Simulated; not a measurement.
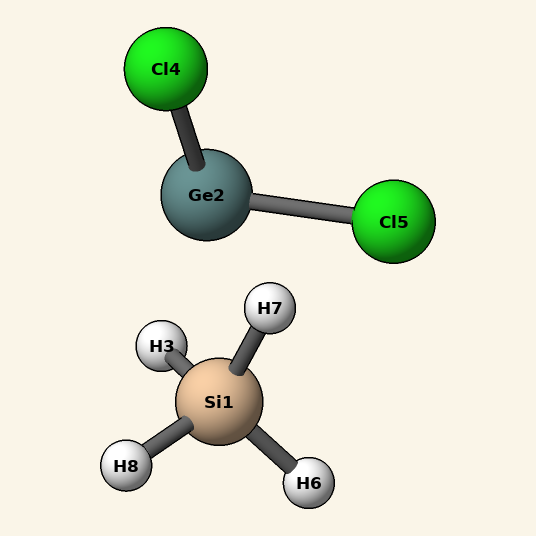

The questions are on Mulliken charges. Computed geometry: PBE0-D4/def2-TZVP optimisation. Level of theory: RKS PBE0-D4/def2-TZVP.

Give the Mulliken charges atom by atom.

```csv
atom,value (e)
Si1,0.10
Ge2,0.49
H3,0.01
Cl4,−0.31
Cl5,−0.32
H6,0.01
H7,0.03
H8,−0.01
```

Mulliken values depend strongly on the basis set and can even reverse the polarity of a bond.

Timing: a run of the PBE0-D4/def2-TZVP calculation behind this (8 atoms in its input) needed 67 s of wall time on 4 threads of Arm Neoverse V1. The host was shared with other jobs. The program was a development build.
